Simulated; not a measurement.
## Transmission past a defect: Cu wire along [100], 4 atoms a period, vacancy of one Cu

Aim: how much does this defect scatter, and at which energies?

Calculated with an electronic-structure code; DFT PBE, plane waves, PAW; relaxation of a wire's period, in the first sound run; inputs show where later runs differ.

### Step 1. The structure

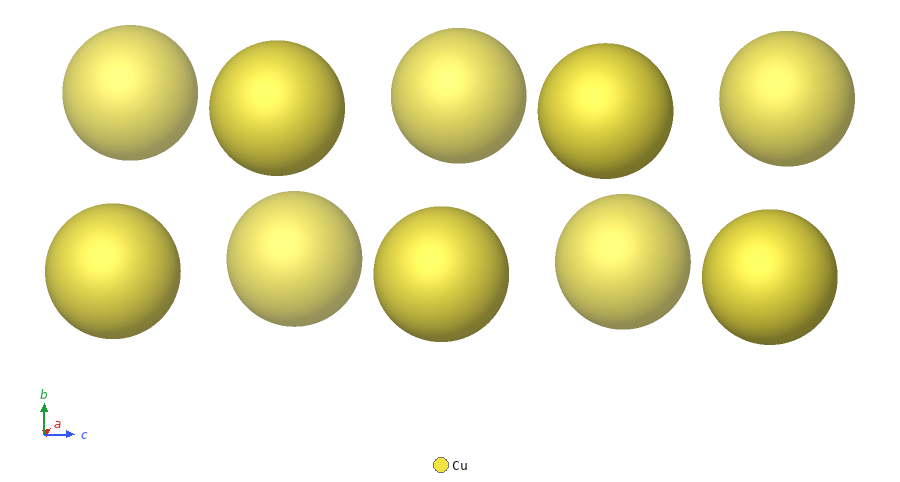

The starting structure, seen from the side, with the c axis across the page (copper yellow). 1×1×2 cells are drawn. Some periodic images of atoms are drawn too.

The cell holds 4 atoms: 4 Cu. Cell: a = 8.615 Å, b = 8.615 Å, c = 3.630 Å, α = 90.0°, β = 90.0°, γ = 90.0°. Vacuum lies along a and b. The structure's axis is c.

As a file:

```cif
data_structure
_symmetry_space_group_name_H-M 'P 1'
_symmetry_Int_Tables_number 1
_cell_length_a 8.6150
_cell_length_b 8.6150
_cell_length_c 3.6300
_cell_angle_alpha 90.000
_cell_angle_beta 90.000
_cell_angle_gamma 90.000
_cell_volume 269.41
loop_
_atom_site_label
_atom_site_type_symbol
_atom_site_fract_x
_atom_site_fract_y
_atom_site_fract_z
_atom_site_occupancy
Cu1 Cu 0.39466 0.39466 0.00000 1
Cu2 Cu 0.60534 0.60534 0.00000 1
Cu3 Cu 0.39466 0.60534 0.50000 1
Cu4 Cu 0.60534 0.39466 0.50000 1
```

### Step 2. Relaxation of atoms and period

Band widths follow the bond lengths, so the wire is relaxed first. The atoms and the third cell vector are free; the box across stays fixed as vacuum. A Fermi-Dirac smearing is set since the result may be a metal. The pressure printed is a third of the stress's trace over the whole box, vacuum included; only the stress along the axis is relaxed.

File input.yaml:

```yaml
crystal:
  lattice:
    - [8.615, 0.0, 0.0]
    - [0.0, 8.615, 0.0]
    - [0.0, 0.0, 3.63]
  atoms:
    - { symbol: Cu, position: [0.394660476, 0.394660476, 0.0] }
    - { symbol: Cu, position: [0.605339524, 0.605339524, 0.0] }
    - { symbol: Cu, position: [0.394660476, 0.605339524, 0.5] }
    - { symbol: Cu, position: [0.605339524, 0.394660476, 0.5] }
kpoints:
  mp_grid: { grid: [1, 1, 23] }
scf:
  occupations: { method: fermi_dirac, width: 0.05 }
hamiltonian:
  xc: pbe
relax:
  cell: { fix: [a, b, alpha, beta, gamma] }
  max_steps: 60
```

The run is started by

```
$ dft run input.yaml --threads 4 --pin off --max-ram 16384MiB --backend cpu --events-out ev --progress --plain --runs-dir out
```

Numbers of over 12 decimals in the logs are rounded to 6 here.

The program printed:

```text
Engine: dft, aarch64-unknown-linux-gnu
Pseudopotentials: kind: paw
Pseudopotential: Cu, paw, valence charge 19, recommended cutoff 420 eV (normal), Cu.paw
Functional definition: PBE
  parameter kappa = 0.804
  parameter beta = 0.066725
  exchange = pbe_x(kappa = kappa, mu = beta*pi^2/3)
  correlation = pbe_c(beta = beta)
Crystal: 4 atoms, lattice volume = 269.412 Å³
Basis set: ecut = 420 eV, 5253 PW (Γ), exchange–correlation on 120×120×50 points (8 copies of the dense FFT grid, shifted against one another)
Bands: 46, of which v1, the nominal top of the filled ones, is band 38 counted from 1 (37 counted from 0)
Symmetry: 16 space group operations
Space group: P42/mcm (ITA 132), of the structure as read, at distance tolerance 6.5e-5 Å
k-points: 12 of 23
Non-local potential: Cu, projectors of the file, l = 0: 3, l = 1: 2, l = 2: 3, l = 3: 1
PAW form: soft (Blöchl's): semilocal exchange-correlation on the pseudo side does not see the compensation charge
PAW one-centre angular grid: Cu, 590 points (default); XC on 64 Gauss nodes
Initial density: superposition of atomic densities (neutral atoms: chi_scale 0, normalization atom), corrected by the library's trained network
Initial wavefunctions: pseudopotential atomic-orbital guess
Functional: x = pbe(κ = 0.804, μ = 0.219515), c = pbe(β = 0.066725)
SCF iter   1: F=—  HF=-26495.228154 eV  |F-HF|=—  |Δ(HF+E_count)|=         —  Δρ=5.74e-3  dr2=1.04e-1  ethr=1.77e-3  ⟨swp⟩=6.8  Hψ=2288  notcnv=0  defer=4
preconditioner: auto → LDOS  [metal: Δε(μ)=0.058 eV  Ē_g=5.215 eV  σ=0.050 eV  W_gap=0.27  n_scr=46 (ndim 8)  ℏωp=15.0 eV  f_vac=0.666  D(μ)=2.87/eV (n_scr^D=8)  β→1.0]
SCF iter   2: F=—  HF=-26495.246281 eV  |F-HF|=—  |Δ(HF+E_count)|=   1.81e-2  Δρ=9.98e-3  dr2=1.70e-1  ethr=1.36e-4  ⟨swp⟩=3.8  Hψ=1204  notcnv=0  defer=24
SCF iter   3: F=—  HF=-26495.223588 eV  |F-HF|=—  |Δ(HF+E_count)|=   2.27e-2  Δρ=5.34e-3  dr2=4.56e-2  ethr=1.36e-4  ⟨swp⟩=2.2  Hψ=989  notcnv=0  defer=24
SCF iter   4: F=—  HF=-26495.212930 eV  |F-HF|=—  |Δ(HF+E_count)|=   1.07e-2  Δρ=1.34e-3  dr2=3.55e-3  ethr=6.00e-5  ⟨swp⟩=2.1  Hψ=964  notcnv=0  defer=23
SCF iter   5: F=—  HF=-26495.212292 eV  |F-HF|=—  |Δ(HF+E_count)|=   6.37e-4  Δρ=1.19e-4  dr2=6.62e-5  ethr=4.67e-6  ⟨swp⟩=2.0  Hψ=809  notcnv=0  defer=23
SCF iter   6: F=—  HF=-26495.212181 eV  |F-HF|=—  |Δ(HF+E_count)|=   1.12e-4  Δρ=2.52e-5  dr2=1.93e-6  ethr=8.70e-8  ⟨swp⟩=2.0  Hψ=812  notcnv=0  defer=23
SCF iter   7: F=—  HF=-26495.212181 eV  |F-HF|=—  |Δ(HF+E_count)|=   4.47e-9  Δρ=6.27e-6  dr2=1.12e-7  ethr=2.53e-9  ⟨swp⟩=2.0  Hψ=761  notcnv=0  defer=23
SCF iter   8: F=-26495.212181 eV  HF=-26495.212181 eV  |F-HF|=6.18e-10  |Δ(HF+E_count)|=   3.11e-8  Δρ=7.94e-7  dr2=1.45e-9  ethr=1.32e-10  ⟨swp⟩=4.0  Hψ=1750  notcnv=0
SCF 1 converged in 8 iterations: F = -26495.212181 eV  dr2 = 1.45e-9
  greatest PAW one-centre occupation: 1.000 electrons in one spin orbital (limit 2), on the Cu atom at site 3 (counted from 0), in its partial waves of l = 0
relax step   1: F+E_penalty+E_count = -26495.21218084 eV  Δ(F+E_penalty+E_count) = +0.000e0 eV  max|allowed force component| = 6.377e-1 eV/Å  Δτ_max = 0.0000 Å  P = -2.100 GPa  Ω = 269.412 Å³  fix = [a, b, alpha, beta, gamma]  reactions: a -1.225, b -1.225 GPa  (8 SCF iters, dr2 threshold 1.00e-7 eV, accepted)
Crystal: 4 atoms, lattice volume = 256.286 Å³
Basis set: ecut = 420 eV, 5043 PW (Γ), exchange–correlation on 120×120×50 points (8 copies of the dense FFT grid, shifted against one another)
Initial density: handed on by an earlier stage of this run
Initial wavefunctions: those handed on with the density
iter 1 solved again at ethr=1.71e-4 eV; its pass at ethr=3.10e-3 eV (dr2=1.30e-1 eV) is discarded
SCF iter   1: F=—  HF=-26495.588344 eV  |F-HF|=—  |Δ(HF+E_count)|=         —  Δρ=8.86e-3  dr2=1.32e-1  ethr=1.71e-4  ⟨swp⟩=2.0  Hψ=2795  notcnv=0
preconditioner: auto → LDOS  [insulator: Δε(μ)=0.116 eV  Ē_g=5.549 eV  σ=0.050 eV  W_gap=0.50  n_scr=46 (ndim 8)  ℏωp=15.4 eV  f_vac=0.667  D(μ)=2.29/eV (n_scr^D=8)  ε∞_Penn≈8.7  β→1.0]
SCF iter   2: F=—  HF=-26495.697754 eV  |F-HF|=—  |Δ(HF+E_count)|=   1.09e-1  Δρ=2.03e-2  dr2=5.70e-1  ethr=1.71e-4  ⟨swp⟩=2.6  Hψ=1121  notcnv=0  recentre
SCF iter   3: F=—  HF=-26495.566235 eV  |F-HF|=—  |Δ(HF+E_count)|=   1.32e-1  Δρ=2.99e-3  dr2=1.60e-2  ethr=1.71e-4  ⟨swp⟩=2.3  Hψ=1183  notcnv=0  defer=21
SCF iter   4: F=—  HF=-26495.563162 eV  |F-HF|=—  |Δ(HF+E_count)|=   3.07e-3  Δρ=2.66e-4  dr2=1.38e-4  ethr=2.11e-5  ⟨swp⟩=2.0  Hψ=807  notcnv=0  defer=21
SCF iter   5: F=—  HF=-26495.563231 eV  |F-HF|=—  |Δ(HF+E_count)|=   6.85e-5  Δρ=1.06e-4  dr2=8.58e-5  ethr=1.82e-7  ⟨swp⟩=2.0  Hψ=859  notcnv=0  defer=21
SCF iter   6: F=—  HF=-26495.563209 eV  |F-HF|=—  |Δ(HF+E_count)|=   2.13e-5  Δρ=4.43e-5  dr2=3.27e-6  ethr=1.13e-7  ⟨swp⟩=2.0  Hψ=797  notcnv=0  defer=21
SCF iter   7: F=-26495.563209 eV  HF=-26495.563209 eV  |F-HF|=4.93e-8  |Δ(HF+E_count)|=   7.73e-8  Δρ=1.27e-5  dr2=3.21e-7  ethr=5.26e-10  ⟨swp⟩=5.0  Hψ=2051  notcnv=0
SCF 2 converged in 7 iterations: F = -26495.563209 eV  dr2 = 3.21e-7
relax step   2: F+E_penalty+E_count = -26495.56320910 eV  Δ(F+E_penalty+E_count) = -3.510e-1 eV  max|allowed force component| = 2.568e-1 eV/Å  Δτ_max = 0.0226 Å  P = -1.341 GPa  Ω = 256.286 Å³  energy of the carried Pulay correction = +1.761e-3 eV  fix = [a, b, alpha, beta, gamma]  reactions: a -0.411, b -0.411 GPa  (7 SCF iters, dr2 threshold 4.00e-7 eV, accepted)
Crystal: 4 atoms, lattice volume = 242.859 Å³
Basis set: ecut = 420 eV, 4715 PW (Γ), exchange–correlation on 120×120×50 points (8 copies of the dense FFT grid, shifted against one another)
iter 1 solved again at ethr=1.13e-4 eV; its pass at ethr=3.10e-3 eV (dr2=8.61e-2 eV) is discarded
SCF iter   1: F=—  HF=-26495.820758 eV  |F-HF|=—  |Δ(HF+E_count)|=         —  Δρ=7.31e-3  dr2=8.61e-2  ethr=1.13e-4  ⟨swp⟩=2.3  Hψ=2881  notcnv=0
preconditioner: auto → LDOS  [insulator: Δε(μ)=0.245 eV  Ē_g=5.821 eV  σ=0.050 eV  W_gap=0.73  n_scr=46 (ndim 8)  ℏωp=15.8 eV  f_vac=0.666  D(μ)=1.62/eV (n_scr^D=8)  ε∞_Penn≈8.4  β→1.0]
SCF iter   2: F=—  HF=-26495.904707 eV  |F-HF|=—  |Δ(HF+E_count)|=   8.39e-2  Δρ=1.78e-2  dr2=4.20e-1  ethr=1.13e-4  ⟨swp⟩=3.1  Hψ=1386  notcnv=0  recentre
SCF iter   3: F=—  HF=-26495.804994 eV  |F-HF|=—  |Δ(HF+E_count)|=   9.97e-2  Δρ=2.43e-3  dr2=9.86e-3  ethr=1.13e-4  ⟨swp⟩=3.8  Hψ=1463  notcnv=0  defer=21
SCF iter   4: F=—  HF=-26495.802995 eV  |F-HF|=—  |Δ(HF+E_count)|=   2.00e-3  Δρ=2.74e-4  dr2=9.84e-5  ethr=1.30e-5  ⟨swp⟩=2.0  Hψ=785  notcnv=0  defer=21
SCF iter   5: F=—  HF=-26495.802968 eV  |F-HF|=—  |Δ(HF+E_count)|=   2.71e-5  Δρ=1.79e-4  dr2=4.14e-5  ethr=1.29e-7  ⟨swp⟩=2.0  Hψ=998  notcnv=0  defer=21
SCF iter   6: F=-26495.802982 eV  HF=-26495.802982 eV  |F-HF|=6.82e-8  |Δ(HF+E_count)|=   1.42e-5  Δρ=1.28e-5  dr2=3.14e-7  ethr=5.26e-10  ⟨swp⟩=5.0  Hψ=2902  notcnv=0
SCF 3 converged in 6 iterations: F = -26495.802982 eV  dr2 = 3.14e-7
  greatest PAW one-centre occupation: 1.000 electrons in one spin orbital (limit 2), on the Cu atom at site 1 (counted from 0), in its partial waves of l = 0
relax step   3: F+E_penalty+E_count = -26495.80298224 eV  Δ(F+E_penalty+E_count) = -2.398e-1 eV  max|allowed force component| = 9.285e-2 eV/Å  Δτ_max = 0.0025 Å  P = -0.516 GPa  Ω = 242.859 Å³  energy of the carried Pulay correction = +3.657e-3 eV  fix = [a, b, alpha, beta, gamma]  reactions: a +0.385, b +0.385 GPa  (6 SCF iters, dr2 threshold 4.00e-7 eV, accepted)
[... from here on, the SCF cycles and remarks between the steps are left out ...]
relax step   4: F+E_penalty+E_count = -26496.03588270 eV  Δ(F+E_penalty+E_count) = -2.329e-1 eV  max|allowed force component| = 6.925e-2 eV/Å  Δτ_max = 0.0512 Å  P = -0.718 GPa  Ω = 229.718 Å³  energy of the carried Pulay correction = +5.611e-3 eV  fix = [a, b, alpha, beta, gamma]  reactions: a +0.371, b +0.371 GPa  (7 SCF iters, dr2 threshold 4.00e-7 eV, accepted)
relax step   5: F+E_penalty+E_count = -26496.31157303 eV  Δ(F+E_penalty+E_count) = -2.757e-1 eV  max|allowed force component| = 7.183e-2 eV/Å  Δτ_max = 0.0485 Å  P = -0.771 GPa  Ω = 216.577 Å³  energy of the carried Pulay correction = +7.672e-3 eV  fix = [a, b, alpha, beta, gamma]  reactions: a +0.414, b +0.414 GPa  (7 SCF iters, dr2 threshold 4.00e-7 eV, accepted)
relax step   6: F+E_penalty+E_count = -26496.59190808 eV  Δ(F+E_penalty+E_count) = -2.803e-1 eV  max|allowed force component| = 1.151e-1 eV/Å  Δτ_max = 0.0465 Å  P = -0.627 GPa  Ω = 203.409 Å³  energy of the carried Pulay correction = +9.852e-3 eV  fix = [a, b, alpha, beta, gamma]  reactions: a +0.600, b +0.600 GPa  (7 SCF iters, dr2 threshold 4.00e-7 eV, accepted)
relax step   7: F+E_penalty+E_count = -26496.83788010 eV  Δ(F+E_penalty+E_count) = -2.460e-1 eV  max|allowed force component| = 3.986e-2 eV/Å  Δτ_max = 0.0671 Å  P = -0.578 GPa  Ω = 190.264 Å³  energy of the carried Pulay correction = +1.215e-2 eV  fix = [a, b, alpha, beta, gamma]  reactions: a +0.127, b +0.127 GPa  (7 SCF iters, dr2 threshold 4.00e-7 eV, accepted)
relax step   8: F+E_penalty+E_count = -26496.83093742 eV  Δ(F+E_penalty+E_count) = +6.943e-3 eV  max|allowed force component| = 1.127e-1 eV/Å  Δτ_max = 0.0229 Å  P = +1.438 GPa  Ω = 177.281 Å³  energy of the carried Pulay correction = +1.456e-2 eV  fix = [a, b, alpha, beta, gamma]  (7 SCF iters, dr2 threshold 4.00e-7 eV, rejected (line search))
relax step   9: F+E_penalty+E_count = -26496.88094904 eV  Δ(F+E_penalty+E_count) = -4.307e-2 eV  max|allowed force component| = 1.697e-3 eV/Å  Δτ_max = 0.0144 Å  P = +0.136 GPa  Ω = 184.063 Å³  energy of the carried Pulay correction = +1.329e-2 eV  fix = [a, b, alpha, beta, gamma]  reactions: a +0.279, b +0.279 GPa  (9 SCF iters, accepted)
relax step  10: F+E_penalty+E_count = -26496.88125641 eV  Δ(F+E_penalty+E_count) = -3.074e-4 eV  max|allowed force component| = 4.772e-4 eV/Å  Δτ_max = 0.0016 Å  P = +0.181 GPa  Ω = 183.625 Å³  energy of the carried Pulay correction = +1.337e-2 eV  fix = [a, b, alpha, beta, gamma]  reactions: a +0.276, b +0.276 GPa  (6 SCF iters, dr2 threshold 5.60e-8 eV, accepted)
Basis set: ecut = 420 eV, 3569 PW (Γ), exchange–correlation on 120×120×36 points (8 copies of the dense FFT grid, shifted against one another)
Initial wavefunctions: pseudopotential atomic-orbital guess (no wavefunctions were taken with the density)
iter 1 solved again at ethr=2.00e-6 eV; its pass at ethr=3.10e-3 eV (dr2=1.52e-3 eV) is discarded
SCF iter   1: F=—  HF=-26496.872076 eV  |F-HF|=—  |Δ(HF+E_count)|=         —  Δρ=3.23e-4  dr2=4.30e-5  ethr=2.00e-6  ⟨swp⟩=2.8  Hψ=3652  notcnv=0
preconditioner: auto → LDOS  [insulator: Δε(μ)=0.407 eV  Ē_g=6.618 eV  σ=0.050 eV  W_gap=0.78  n_scr=36 (ndim 8)  ℏωp=18.2 eV  f_vac=0.621  D(μ)=1.42/eV (n_scr^D=8)  ε∞_Penn≈8.5  β→1.0]
SCF iter   2: F=—  HF=-26496.872341 eV  |F-HF|=—  |Δ(HF+E_count)|=   2.65e-4  Δρ=8.70e-4  dr2=8.32e-4  ethr=5.66e-8  ⟨swp⟩=3.0  Hψ=1215  notcnv=0
SCF iter   3: F=—  HF=-26496.872427 eV  |F-HF|=—  |Δ(HF+E_count)|=   8.58e-5  Δρ=1.10e-3  dr2=1.24e-3  ethr=5.66e-8  ⟨swp⟩=3.0  Hψ=1265  notcnv=0
SCF iter   4: F=—  HF=-26496.872152 eV  |F-HF|=—  |Δ(HF+E_count)|=   2.75e-4  Δρ=2.16e-4  dr2=4.86e-5  ethr=5.66e-8  ⟨swp⟩=3.1  Hψ=1178  notcnv=0
SCF iter   5: F=—  HF=-26496.872144 eV  |F-HF|=—  |Δ(HF+E_count)|=   8.36e-6  Δρ=1.67e-5  dr2=5.04e-7  ethr=5.66e-8  ⟨swp⟩=2.0  Hψ=787  notcnv=0
SCF iter   6: F=—  HF=-26496.872139 eV  |F-HF|=—  |Δ(HF+E_count)|=   4.96e-6  Δρ=7.24e-7  dr2=1.61e-9  ethr=6.63e-10  ⟨swp⟩=2.2  Hψ=893  notcnv=0
SCF iter   7: F=—  HF=-26496.872139 eV  |F-HF|=—  |Δ(HF+E_count)|=  9.75e-10  Δρ=2.18e-7  dr2=1.26e-10  ethr=2.11e-12  ⟨swp⟩=2.1  Hψ=989  notcnv=0
SCF iter   8: F=-26496.872139 eV  HF=-26496.872139 eV  |F-HF|=2.55e-11  |Δ(HF+E_count)|=  5.09e-11  Δρ=1.99e-8  dr2=1.01e-12  ethr=1.00e-12  ⟨swp⟩=5.0  Hψ=2013  notcnv=0
SCF 11 converged in 8 iterations: F = -26496.872139 eV  dr2 = 1.01e-12
relax step  11: F+E_penalty+E_count = -26496.87213883 eV  Δ(F+E_penalty+E_count) = +9.118e-3 eV  max|allowed force component| = 2.036e-3 eV/Å  Δτ_max = 0.0000 Å  P = +0.178 GPa  Ω = 183.625 Å³  fix = [a, b, alpha, beta, gamma]  reactions: a +0.277, b +0.277 GPa  stress off target by 1.96e-2 GPa on what of the cell is left free  SCF on the basis re-selected at this cell (its energy is not comparable with the rows above)  (8 SCF iters)
basis re-selected at this cell: Δ(F+E_penalty+E_count) = +9.118e-3 eV, ΔP = -0.003 GPa vs the last step (what re-selecting the basis moved, of the pressure what is left beyond the Pulay correction that the steps carried, after the strain that the cell walked since its last selection, with what the two solves' SCF thresholds leave and, on support functions, any second-order correction that the steps lacked; it is no measure of the basis error at this ecutwfc). The dense FFT grid was sized anew with the basis: this SCF ran on 60×60×18 points, the steps before it on 60×60×25, so part of this shift can come from that change (see relax.cell in the input reference). [rest of the remark cut]
SCF converged after 8 iterations
Free energy (F): -26496.872139 eV
Harris-Foulkes:  -26496.872139 eV  (|F-HF|=2.55e-11)
Internal energy: -26496.860625 eV  (E = F + TS)
E sigma→0 (E₀):  -26496.866382 eV
Entropy (-TS):   -0.011514 eV (-2.879 meV/atom)
Fermi energy:    1.108109 eV
--- Per-component energies (eV) ---
  E_band       = -2577.170210
  E_kinetic    = 1199.707926
  E_local      = -43659.669120  (includes V_loc(G=0)·N_el)
  E_nonlocal   = 1578.122109
  E_hartree    = 20298.522774
  E_xc         = -351.344921
  E_vxc        = -452.651400  (∫ρ·V_xc dr)
  E_paw        = -6668.959649  (= ΣΔE_a)
  E_vpaw       = -1839.726532  (= ΣTr[D̂ρ^β])
  E_aug_tail   = 0.001268  (compensation charges beyond the density's cutoff)
  E_ewald      = 1106.758989
  E_smearing   = -0.011514  (= −TS)
  E_closure    = -0.000000  (closes the sum)
  Σ components = -26496.872139   (vs F -26496.872139, Δ=0.00e0)
--- Forces (eV/Å), atoms counted from 1 ---
  atom   1  Cu    -0.00203558    -0.00203558     0.00000000
  atom   2  Cu     0.00203558     0.00203558     0.00000000
  atom   3  Cu    -0.00203558     0.00203558     0.00000000
  atom   4  Cu     0.00203558    -0.00203558     0.00000000
  max |Σ_I F_I| component: 8.67e-19 eV/Å
--- Stress (GPa, compression-positive) ---
        0.277491       0.000000       0.000000
        0.000000       0.277491       0.000000
        0.000000       0.000000      -0.019598
  P = ⅓ Tr σ = 0.1785 GPa (1.785 kbar)
--- Relaxed structure (10 steps of the walk, 9 accepted, 1 SCFs on fresh bases) ---
  F+E_penalty+E_count = -26496.87213883 eV   max|allowed force component| = 2.036e-3 eV/Å   (the final SCF, on the basis selected at the relaxed cell)
  cell:  # Å, volume = 183.6253 Å³
    - [8.615, 0.0, 0.0]
    - [0.0, 8.615, 0.0]
    - [0.0, 0.0, 2.474127]
  atoms:
    - { symbol: Cu, position: [0.377892, 0.377892, 0.0] }
    - { symbol: Cu, position: [0.622108, 0.622108, 0.0] }
    - { symbol: Cu, position: [0.377892, 0.622108, 0.5] }
    - { symbol: Cu, position: [0.622108, 0.377892, 0.5] }
```

The job ended after 53 s (4 threads of Arm Neoverse N1, shared host; peak memory 0.63 GiB).

The steps of the relaxation:

| step | energy less that of the first step (eV) | largest force component (eV/Å) | pressure (GPa) | volume (Å³) |
| --- | --- | --- | --- | --- |
| 1 | 0.0000 | 0.6377 | -2.10 | 269.41 |
| 2 | -0.3510 | 0.2568 | -1.34 | 256.29 |
| 3 | -0.5908 | 0.0929 | -0.52 | 242.86 |
| 4 | -0.8237 | 0.0692 | -0.72 | 229.72 |
| 5 | -1.0994 | 0.0718 | -0.77 | 216.58 |
| 6 | -1.3797 | 0.1151 | -0.63 | 203.41 |
| 7 | -1.6257 | 0.0399 | -0.58 | 190.26 |
| 8 | -1.6188 | 0.1127 | 1.44 | 177.28 |
| 9 | -1.6688 | 0.0017 | 0.14 | 184.06 |
| 10 | -1.6691 | 0.0005 | 0.18 | 183.63 |
| 11* | -1.6600 | 0.0020 | 0.18 | 183.63 |

Relaxation steps marked * repeat the geometry before them on a plane-wave basis chosen anew for their cell, so energy and pressure can jump there. Relaxation step 8 was tried and not accepted.

Forces are held to the 16 operations that the run works with; a distortion that breaks them can't arise in this run.

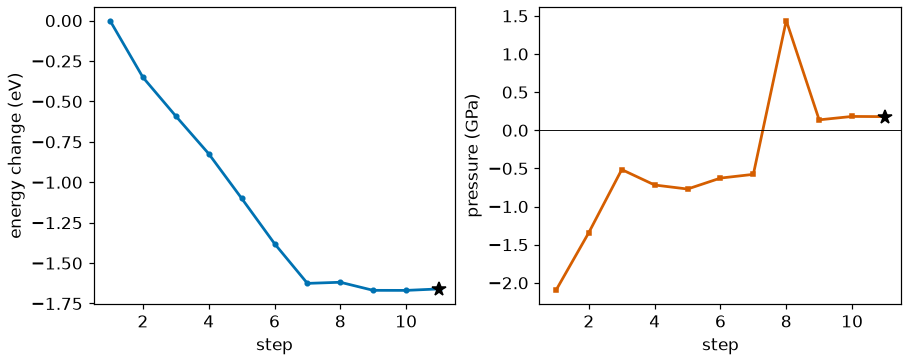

Energy and pressure along the relaxation. Stars mark steps on a basis chosen anew.

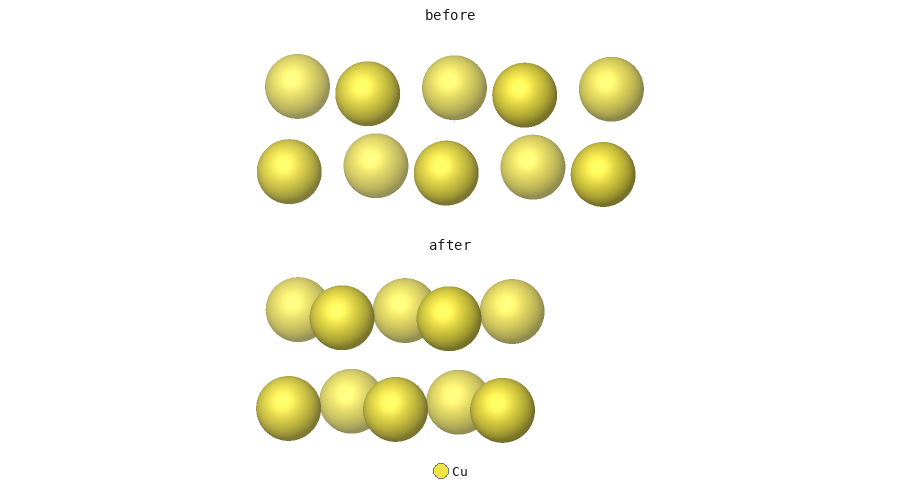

The structure before and after the relaxation, drawn at the same scale.

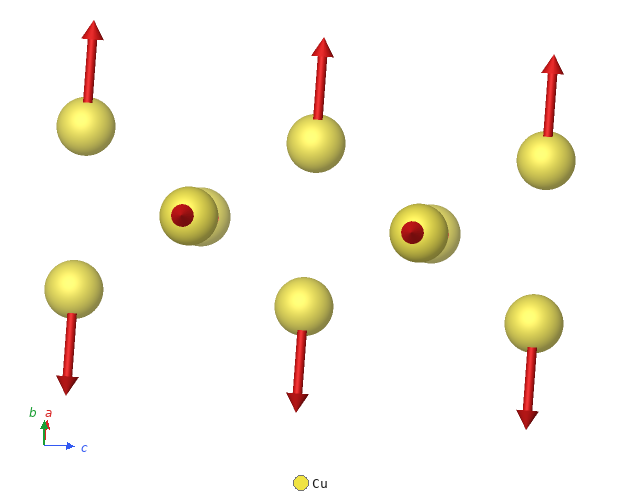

Displacements in the relaxation, exaggerated, measured against the changing cell; the longest in the cell stands for 0.20 Å. 1×1×2 cells are drawn. Some periodic images of atoms are drawn too.

| cell as run | before | after | change |
| --- | --- | --- | --- |
| c (Å) | 3.630 | 2.474 | -31.8 % |

The atoms that moved most (Å, along periodic axes as changes of fractional coordinates times the final cell, across vacuum about the mean position):

| atom | dx | dy | dz | length |
| --- | --- | --- | --- | --- |
| Cu1 | -0.144 | -0.144 | 0.000 | 0.204 |
| Cu2 | 0.144 | 0.144 | 0.000 | 0.204 |
| Cu3 | -0.144 | 0.144 | 0.000 | 0.204 |
| Cu4 | 0.144 | -0.144 | 0.000 | 0.204 |

The relaxed structure:

```xyz
4
Lattice="8.6150 0.0000 0.0000 0.0000 8.6150 0.0000 0.0000 0.0000 2.4741" Properties=species:S:1:pos:R:3
Cu    3.2555    3.2555    0.0000
Cu    5.3595    5.3595    0.0000
Cu    3.2555    5.3595    1.2371
Cu    5.3595    3.2555    1.2371
```

This step gave:

```
energy at zero smearing    : -26496.8664 eV
cell length along the wire : 2.474 Å
```

The cell's length comes to 2.474 Å with spin left out. That is -32 % against the start, more than a small adjustment. 4 contacts a cell pass between under 1.1 and over 1.27 times the sum of covalent radii, so the wire has rearranged from the shape that names it.

(Continued in part 2 of 4.)

[Logs are printed without paths, hosts, clocks, repeated set-up lines and the standing remarks that a program may print on its own settings, such as how far it seeks lower states.]

[Hosts, paths, dates, database ids (printed as entryN), source tags and the programs' standing remarks are cut or masked in the printed files.]
